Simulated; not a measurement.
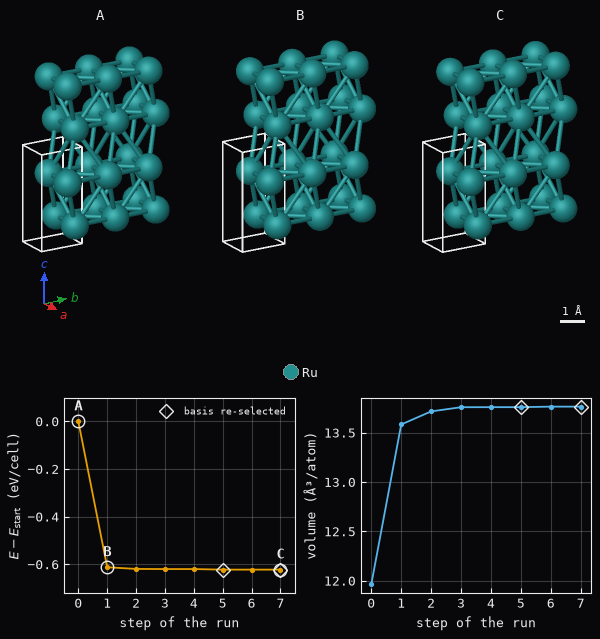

Frames of a relaxation of crystalline Ru (a generated structure, set up in P6_3/mmc), marked on the history of the run. The picture is a ball-and-stick view of the cell of the calculation, repeated 2 × 3 × 2 with one cell outlined, seen slightly off an axis.

Case: cell and atoms relaxed from a first guess.

Theory: DFT, PBE, PAW with the program's default frozen-core files, scalar-relativistic.

The input:
```yaml
crystal:
  lattice:
    - [2.5740393725, 0.0, 0.0]
    - [-1.2870196862, 2.2291834869, 0.0]
    - [0.0, 0.0, 4.1699437834]
  atoms:
    - { symbol: Ru, position: [0.3333333333, 0.6666666667, 0.25] }
    - { symbol: Ru, position: [0.6666666667, 0.3333333333, 0.75] }
kpoints:
  mp_grid: { grid: [16, 16, 9] }
scf:
  occupations: { method: fermi_dirac, width: 0.05 }
hamiltonian:
  xc: pbe
  pseudopotentials: { kind: paw }
output:
  forces: true
  stress: true
relax:
  f_tol: 0.005
  max_steps: 80
  cell: {}
```

Command:
```bash
dft run input.yaml --threads 1 --pin off --max-ram 2048MiB --backend cpu --events-out ev --progress --plain --runs-dir out
```

Q: What happens along the run?

A: Over 5 accepted moves (7 points after the start) the energy falls by 0.622 eV per cell of the calculation. All forces vanish by symmetry, so only the cell relaxes. The pressure goes from 61.19 to 0.00 GPa. At 2 points the geometry stayed and the basis and grid were re-selected for the new cell (energy shift of 2.4 meV per cell of the calculation at most each time). No atom moves by more than 0.005 Å relative to the cell. The drawn cell changes as follows: a = b 2.574 → 2.723 Å (+5.8 %), c 4.170 → 4.288 Å (+2.8 %); the volume changes by +15.1 %. Near-neighbour distances that change, for instance: Ru1–Ru1 2.574 → 2.723 Å, Ru1–Ru2 2.560 → 2.659 Å. The space group stays P6_3/mmc (No. 194). The run took 26 s on 1 thread of Arm Neoverse V1, on a shared host, peak memory 0.35 GiB. Energy changes below include the shifts from bases selected anew. From step 0 to 1: volume +13.5 %, energy −0.612 eV per cell of the calculation. From step 1 to 7: volume +1.3 %, energy −10.0 meV per cell of the calculation.
